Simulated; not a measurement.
2H-MoOSe monolayer: electronic bands.

Method: plane-wave DFT, PBE-D3(BJ), built-in PAW (set soft_1); PAW set soft_1. Settings: cutoff 420 eV, 18×18×1 k-mesh, smearing width 0.02585 eV, 1 layers, stack 2H-MoOSe monolayer, PAW set soft 1. The program's warnings: xc potential rough in thin density. Semilocal functionals give gaps that are too small, and excitons are not included. Spin-orbit coupling is left out, which matters for the bands of elements this heavy.

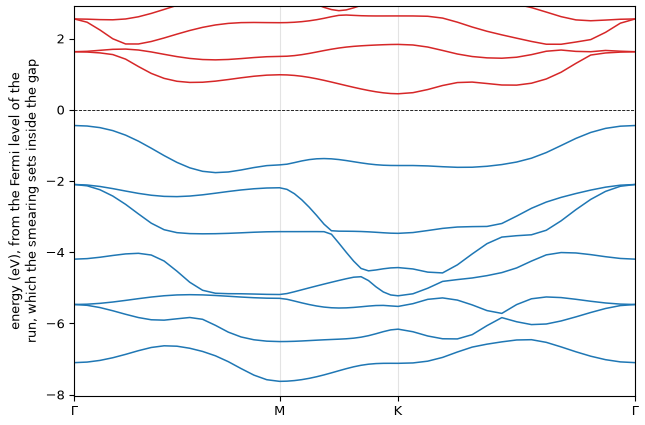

Electronic bands along the path; lines of filled and empty bands in two colours.

Q: What does this show?

The path shows an indirect gap of 0.89 eV (valence top at Γ, conduction bottom at K). The least direct gap is 2.01 eV. The 36 valence electrons fill 18 bands exactly, which allows a gap.

The electronic bands at the labelled points (eV, zero at the Fermi level of the run, which the smearing sets inside the gap):

```csv
point,band 15,band 16,band 17,band 18,band 19,band 20,band 21,band 22
Γ,-4.19,-2.10,-2.10,-0.44,1.63,1.63,2.55,2.55
M,-5.19,-3.42,-2.19,-1.55,0.98,1.50,2.45,3.32
K,-5.22,-4.43,-3.47,-1.56,0.45,1.84,2.64,3.14
Γ,-4.19,-2.10,-2.10,-0.44,1.63,1.63,2.55,2.55
```

Wall times in the study that this comes from, which may hold more runs than are used here (PBE-D3(BJ), MoSeO, 3 atoms, cutoff 420 eV), all on 2 threads of Arm Neoverse V2, shared host:

| run | k-mesh | runs | wall time |
| --- | --- | --- | --- |
| cell relaxation | 12×12×1 | 1 | 47 s |
| SCF, bands and DOS | 18×18×1 | 1 | 13 s |
| SCF and bands | 18×18×1 | 2 | 13 to 14 s each |

[Logs are printed without paths, hosts, clocks, repeated set-up lines and the standing remarks that a program may print on its own settings, such as how far it seeks lower states.]

[Hosts, paths, dates, database ids (printed as entryN), source tags and the programs' standing remarks are cut or masked in the printed files.]

[Maps of the electrostatic potential energy from the program leave out the sawtooth potential of an applied field or a dipole correction, so their vacuum need not be flat; planar profiles and work functions include it.]
